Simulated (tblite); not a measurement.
**Geometry relaxation, with input and output: GaBr3Cl (charge −1)**

GaBr3Cl, charge −1, computed with GFN2-xTB geometry optimisation, gas phase (tblite 0.8.0).

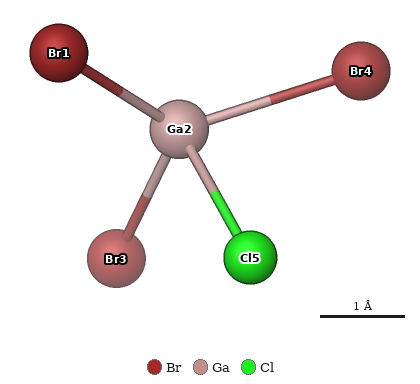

Figure 1. The structure as given in the input (ball-and-stick view, seen at a tilt; atoms are numbered from 1 in the order of the input). Sticks mark near contacts. Bond lengths as drawn: Br–Ga 2.23 to 2.28 Å and Cl–Ga 2.32 Å.

## Key numbers

| quantity | value |
| --- | --- |
| outcome | converged |
| total energy | −505.2852 eV |
| hardware | 1 CPU thread, shared host |
| peak memory | 0.31 GiB |

## Input file
```
{"job": {"kind": "relax", "xc": "GFN2-xTB", "basis": "xTB"}, "charge": -1, "multiplicity": 1}
Br     0.207900    -2.259200     0.005700
Ga     0.001200     0.015300    -0.033000
Br    -2.033900     0.936300    -0.002200
Br     1.865100     1.326700    -0.062000
Cl     0.241600     0.124100    -2.336000
```

The first line tells a small driver script what to run in tblite; the rest is the geometry in Å.

Run as:
```bash
OMP_NUM_THREADS=1 python <driver script> task.json out
```

## Log
```
step      E/eV     max force
  0    -504.03145    2.151
  1    -504.21812    2.009
  2    -504.86383    0.945
  3    -504.93628    0.836
  4    -504.97467    0.857
  5    -505.09077    0.767
  6    -505.20032    0.701
  7    -505.25338    0.538
  8    -505.26618    0.487
  9    -505.27793    0.281
 10    -505.28131    0.149
 11    -505.28265    0.070
 12    -505.28285    0.064
 13    -505.28369    0.071
 14    -505.28438    0.081
 15    -505.28485    0.062
 16    -505.28498    0.036
 17    -505.28504    0.021
 18    -505.28508    0.010
 19    -505.28510    0.012
 20    -505.28511    0.012
 21    -505.28512    0.012
 22    -505.28514    0.011
 23    -505.28517    0.012
 24    -505.28520    0.009
```

## Trajectory as extended XYZ (Å, eV, eV/Å), 25 frames, from step=0 to step=24
```
5
Properties=species:S:1:pos:R:3:forces:R:3 step=0 energy=-504.03145
Br    0.2079   -2.2592    0.0057    0.0190  -0.8490   0.8080
Ga    0.0012    0.0153   -0.0330    0.7070  -0.1940  -2.0220
Br   -2.0339    0.9363   -0.0022   -1.3450   0.5570   0.7860
Br    1.8651    1.3267   -0.0620    1.0990   0.8000   1.4540
Cl    0.2416    0.1241   -2.3360   -0.4790  -0.3130  -1.0260
5
Properties=species:S:1:pos:R:3:forces:R:3 step=1 energy=-504.21812
Br    0.2082   -2.2713    0.0173    0.0130  -0.6970   0.7590
Ga    0.0113    0.0125   -0.0619    0.4310  -0.0500  -1.9620
Br   -2.0531    0.9442    0.0090   -0.9130   0.3690   0.7320
Br    1.8808    1.3381   -0.0412    0.8900   0.6500   1.3210
Cl    0.2347    0.1196   -2.3506   -0.4200  -0.2720  -0.8510
5
Properties=species:S:1:pos:R:3:forces:R:3 step=2 energy=-504.86383
Br    0.2095   -2.3416    0.0929   -0.0170   0.2360   0.4110
Ga    0.0563    0.0064   -0.2567   -0.1620   0.2270  -0.9030
Br   -2.1472    0.9824    0.0820    0.5140  -0.2320   0.3280
Br    1.9707    1.4037    0.0907   -0.1810  -0.1360   0.6060
Cl    0.1926    0.0923   -2.4363   -0.1540  -0.0950  -0.4430
5
Properties=species:S:1:pos:R:3:forces:R:3 step=3 energy=-504.93628
Br    0.2096   -2.3585    0.1230   -0.0190   0.4960   0.2690
Ga    0.0677    0.0082   -0.3310   -0.2020   0.2080  -0.3110
Br   -2.1670    0.9900    0.1097    0.7490  -0.3230   0.1840
Br    1.9945    1.4210    0.1413   -0.4410  -0.3300   0.3760
Cl    0.1771    0.0823   -2.4705   -0.0860  -0.0520  -0.5170
5
Properties=species:S:1:pos:R:3:forces:R:3 step=4 energy=-504.97467
Br    0.2093   -2.3569    0.1402   -0.0180   0.5770   0.2000
Ga    0.0698    0.0121   -0.3668   -0.1860   0.1740  -0.0730
Br   -2.1634    0.9881    0.1246    0.7810  -0.3300   0.1250
Br    1.9972    1.4227    0.1692   -0.5190  -0.3860   0.2720
Cl    0.1690    0.0772   -2.4948   -0.0580  -0.0350  -0.5240
5
Properties=species:S:1:pos:R:3:forces:R:3 step=5 energy=-505.09077
Br    0.2079   -2.3286    0.1914   -0.0090   0.6840   0.0240
Ga    0.0682    0.0286   -0.4586   -0.0670   0.0420   0.3610
Br   -2.1222    0.9697    0.1665    0.7000  -0.2710   0.0040
Br    1.9816    1.4106    0.2499   -0.6190  -0.4520   0.0200
Cl    0.1465    0.0629   -2.5767   -0.0040  -0.0020  -0.4090
5
Properties=species:S:1:pos:R:3:forces:R:3 step=6 energy=-505.20032
Br    0.2058   -2.2725    0.2391    0.0060   0.6190  -0.1050
Ga    0.0584    0.0491   -0.5286    0.1780  -0.1420   0.3860
Br   -2.0475    0.9378    0.2037    0.3540  -0.0990  -0.0220
Br    1.9382    1.3781    0.3227   -0.5590  -0.3960  -0.1490
Cl    0.1269    0.0506   -2.6644    0.0210   0.0180  -0.1100
5
Properties=species:S:1:pos:R:3:forces:R:3 step=7 energy=-505.25338
Br    0.2045   -2.2171    0.2588    0.0280   0.3850  -0.1070
Ga    0.0500    0.0606   -0.5455    0.4420  -0.3060   0.0030
Br   -1.9819    0.9110    0.2187   -0.1530   0.1270   0.0890
Br    1.8895    1.3422    0.3509   -0.3380  -0.2340  -0.1400
Cl    0.1199    0.0464   -2.7105    0.0210   0.0280   0.1540
5
Properties=species:S:1:pos:R:3:forces:R:3 step=8 energy=-505.26618
Br    0.2048   -2.2027    0.2539    0.0370   0.2440  -0.0540
Ga    0.0541    0.0566   -0.5356    0.3730  -0.2740  -0.1500
Br   -1.9744    0.9091    0.2170   -0.2190   0.1530   0.1140
Br    1.8752    1.3320    0.3428   -0.2090  -0.1460  -0.0710
Cl    0.1222    0.0481   -2.7056    0.0180   0.0240   0.1610
5
Properties=species:S:1:pos:R:3:forces:R:3 step=9 energy=-505.27793
Br    0.2060   -2.1858    0.2471    0.0500   0.0320   0.0250
Ga    0.0667    0.0460   -0.5288    0.1060  -0.1320  -0.2240
Br   -1.9749    0.9119    0.2173   -0.1370   0.1120   0.0850
Br    1.8588    1.3204    0.3320   -0.0350  -0.0290   0.0210
Cl    0.1253    0.0507   -2.6951    0.0160   0.0180   0.0930
5
Properties=species:S:1:pos:R:3:forces:R:3 step=10 energy=-505.28131
Br    0.2072   -2.1796    0.2497    0.0540  -0.0190   0.0310
Ga    0.0729    0.0415   -0.5384   -0.0110  -0.0580  -0.1370
Br   -1.9764    0.9141    0.2223   -0.0510   0.0740   0.0420
Br    1.8538    1.3168    0.3359   -0.0100  -0.0130   0.0200
Cl    0.1244    0.0504   -2.6971    0.0190   0.0170   0.0430
5
Properties=species:S:1:pos:R:3:forces:R:3 step=11 energy=-505.28265
Br    0.2087   -2.1756    0.2548    0.0530  -0.0260   0.0180
Ga    0.0761    0.0390   -0.5514   -0.0650  -0.0160  -0.0210
Br   -1.9763    0.9159    0.2283    0.0100   0.0460   0.0040
Br    1.8507    1.3144    0.3435   -0.0200  -0.0210  -0.0040
Cl    0.1227    0.0495   -2.7026    0.0220   0.0170   0.0040
5
Properties=species:S:1:pos:R:3:forces:R:3 step=12 energy=-505.28285
Br    0.2098   -2.1752    0.2559    0.0510  -0.0240   0.0140
Ga    0.0755    0.0384   -0.5538   -0.0630  -0.0110  -0.0010
Br   -1.9759    0.9167    0.2293    0.0130   0.0420  -0.0010
Br    1.8498    1.3136    0.3447   -0.0220  -0.0230  -0.0090
Cl    0.1228    0.0497   -2.7036    0.0210   0.0170  -0.0030
5
Properties=species:S:1:pos:R:3:forces:R:3 step=13 energy=-505.28369
Br    0.2159   -2.1750    0.2596    0.0390  -0.0160   0.0010
Ga    0.0707    0.0355   -0.5604   -0.0400   0.0010   0.0590
Br   -1.9744    0.9220    0.2322    0.0140   0.0300  -0.0110
Br    1.8452    1.3095    0.3470   -0.0280  -0.0260  -0.0200
Cl    0.1244    0.0512   -2.7058    0.0150   0.0120  -0.0300
5
Properties=species:S:1:pos:R:3:forces:R:3 step=14 energy=-505.28438
Br    0.2230   -2.1765    0.2614    0.0250  -0.0110  -0.0040
Ga    0.0645    0.0323   -0.5623   -0.0090   0.0070   0.0800
Br   -1.9736    0.9284    0.2331    0.0040   0.0210  -0.0120
Br    1.8408    1.3053    0.3457   -0.0250  -0.0220  -0.0170
Cl    0.1272    0.0535   -2.7054    0.0050   0.0050  -0.0470
5
Properties=species:S:1:pos:R:3:forces:R:3 step=15 energy=-505.28485
Br    0.2295   -2.1791    0.2613    0.0120  -0.0070  -0.0040
Ga    0.0585    0.0296   -0.5597    0.0180   0.0070   0.0590
Br   -1.9739    0.9346    0.2322   -0.0110   0.0150  -0.0050
Br    1.8373    1.3020    0.3419   -0.0140  -0.0130  -0.0040
Cl    0.1305    0.0561   -2.7032   -0.0050  -0.0010  -0.0470
5
Properties=species:S:1:pos:R:3:forces:R:3 step=16 energy=-505.28498
Br    0.2314   -2.1806    0.2605    0.0080  -0.0060  -0.0010
Ga    0.0570    0.0289   -0.5566    0.0210   0.0040   0.0290
Br   -1.9747    0.9367    0.2312   -0.0150   0.0120   0.0000
Br    1.8366    1.3012    0.3396   -0.0050  -0.0060   0.0050
Cl    0.1317    0.0569   -2.7021   -0.0080  -0.0040  -0.0340
5
Properties=species:S:1:pos:R:3:forces:R:3 step=17 energy=-505.28504
Br    0.2319   -2.1813    0.2601    0.0070  -0.0040   0.0000
Ga    0.0570    0.0289   -0.5549    0.0150   0.0010   0.0090
Br   -1.9754    0.9375    0.2308   -0.0120   0.0100   0.0000
Br    1.8366    1.3011    0.3389    0.0000  -0.0030   0.0100
Cl    0.1318    0.0571   -2.7024   -0.0090  -0.0040  -0.0180
5
Properties=species:S:1:pos:R:3:forces:R:3 step=18 energy=-505.28508
Br    0.2323   -2.1817    0.2602    0.0060  -0.0010  -0.0010
Ga    0.0576    0.0290   -0.5544    0.0060  -0.0010  -0.0040
Br   -1.9759    0.9381    0.2308   -0.0050   0.0070  -0.0030
Br    1.8365    1.3009    0.3393    0.0020  -0.0010   0.0100
Cl    0.1315    0.0569   -2.7035   -0.0090  -0.0040  -0.0030
5
Properties=species:S:1:pos:R:3:forces:R:3 step=19 energy=-505.28510
Br    0.2328   -2.1817    0.2606    0.0060   0.0010  -0.0030
Ga    0.0579    0.0290   -0.5549    0.0000   0.0000  -0.0050
Br   -1.9761    0.9385    0.2312    0.0010   0.0040  -0.0060
Br    1.8362    1.3006    0.3403    0.0020  -0.0010   0.0080
Cl    0.1310    0.0567   -2.7047   -0.0090  -0.0040   0.0060
5
Properties=species:S:1:pos:R:3:forces:R:3 step=20 energy=-505.28511
Br    0.2332   -2.1816    0.2609    0.0050   0.0020  -0.0040
Ga    0.0581    0.0290   -0.5555   -0.0020   0.0000  -0.0020
Br   -1.9760    0.9389    0.2314    0.0040   0.0020  -0.0080
Br    1.8361    1.3004    0.3411    0.0020  -0.0010   0.0060
Cl    0.1306    0.0565   -2.7054   -0.0080  -0.0040   0.0080
5
Properties=species:S:1:pos:R:3:forces:R:3 step=21 energy=-505.28512
Br    0.2338   -2.1814    0.2611    0.0040   0.0030  -0.0050
Ga    0.0581    0.0289   -0.5561   -0.0030   0.0010   0.0020
Br   -1.9759    0.9393    0.2313    0.0050   0.0010  -0.0090
Br    1.8359    1.3001    0.3419    0.0000  -0.0020   0.0040
Cl    0.1301    0.0563   -2.7059   -0.0080  -0.0040   0.0080
5
Properties=species:S:1:pos:R:3:forces:R:3 step=22 energy=-505.28514
Br    0.2350   -2.1812    0.2611    0.0030   0.0030  -0.0060
Ga    0.0581    0.0288   -0.5567   -0.0020   0.0030   0.0080
Br   -1.9757    0.9402    0.2309    0.0070  -0.0010  -0.0090
Br    1.8357    1.2996    0.3435   -0.0010  -0.0030   0.0010
Cl    0.1288    0.0557   -2.7063   -0.0060  -0.0030   0.0070
5
Properties=species:S:1:pos:R:3:forces:R:3 step=23 energy=-505.28517
Br    0.2369   -2.1810    0.2606    0.0010   0.0020  -0.0050
Ga    0.0582    0.0289   -0.5569   -0.0010   0.0050   0.0110
Br   -1.9755    0.9417    0.2296    0.0070  -0.0020  -0.0080
Br    1.8355    1.2988    0.3456   -0.0030  -0.0030  -0.0020
Cl    0.1267    0.0548   -2.7063   -0.0040  -0.0020   0.0040
5
Properties=species:S:1:pos:R:3:forces:R:3 step=24 energy=-505.28520
Br    0.2387   -2.1811    0.2595    0.0000   0.0000  -0.0020
Ga    0.0583    0.0290   -0.5562    0.0000   0.0050   0.0080
Br   -1.9753    0.9430    0.2277    0.0040  -0.0020  -0.0040
Br    1.8357    1.2983    0.3471   -0.0030  -0.0030  -0.0040
Cl    0.1245    0.0538   -2.7056   -0.0010   0.0000   0.0020
```

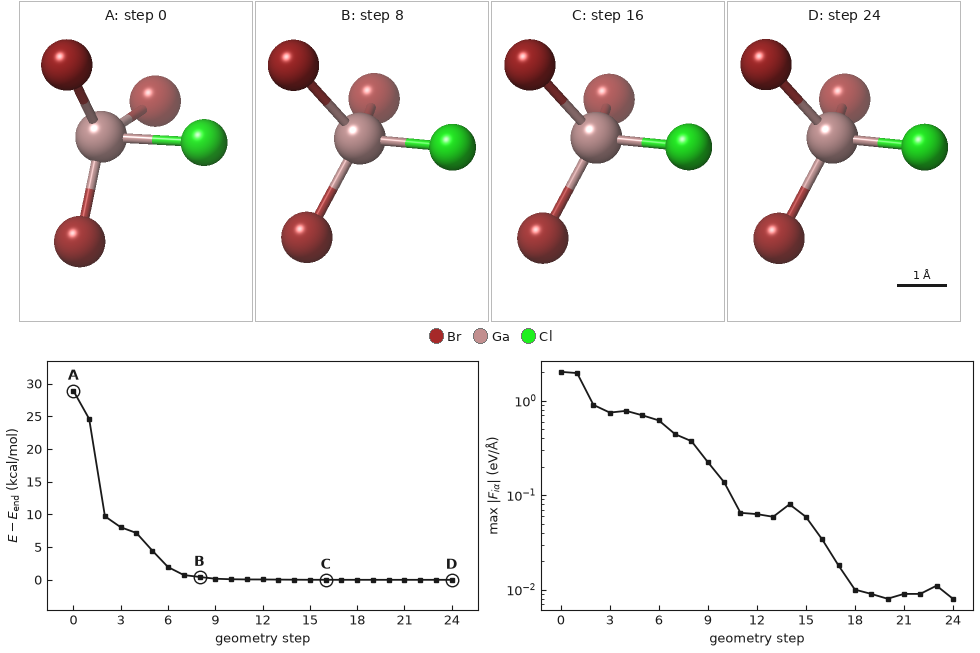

Figure 2. Frames of the relaxation (ball-and-stick view, seen at a tilt) above the curves, on which the letters mark them (steps are counted from 0).

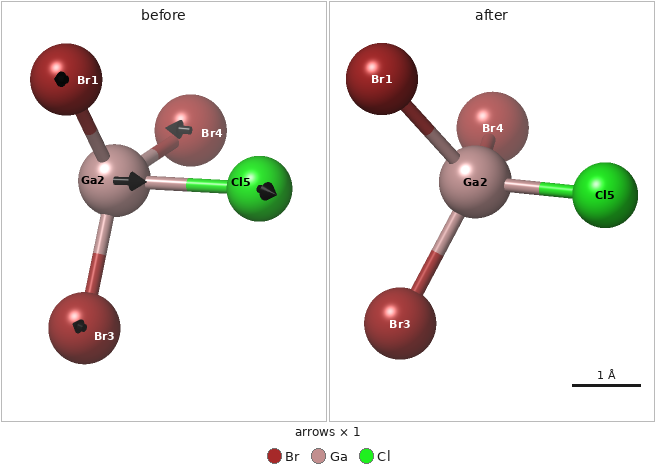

Figure 3. Before (left) and after (right) the relaxation, at one scale (ball-and-stick view, seen at a tilt). The black arrows give the displacements, at true length. After 24 geometry steps the energy has fallen by 28.9 kcal/mol. The largest force component goes from 2 to 0.008 eV/Å. The largest move after the best rigid fit is that of Ga2, 0.53 Å. Largest moves by element: Ga 0.53 Å, Br 0.42 Å, Cl 0.39 Å. Among the contacts that change: Ga2–Cl5 2.318 → 2.151 Å, Ga2–Br3 2.234 → 2.363 Å, Br1–Ga2 2.284 → 2.363 Å. Among the angles that change: Br4–Ga2–Cl5 82.9° → 110.6°, Br1–Ga2–Cl5 93.1° → 110.7°, Br3–Ga2–Cl5 95.1° → 110.7°. (Atoms are counted from 1 in the order of the input.)

Run time: the GFN2-xTB geometry optimisation behind this (5 atoms in its input) took 0.3 s on one thread of Arm Neoverse V1. The machine was shared, so the time is rough.
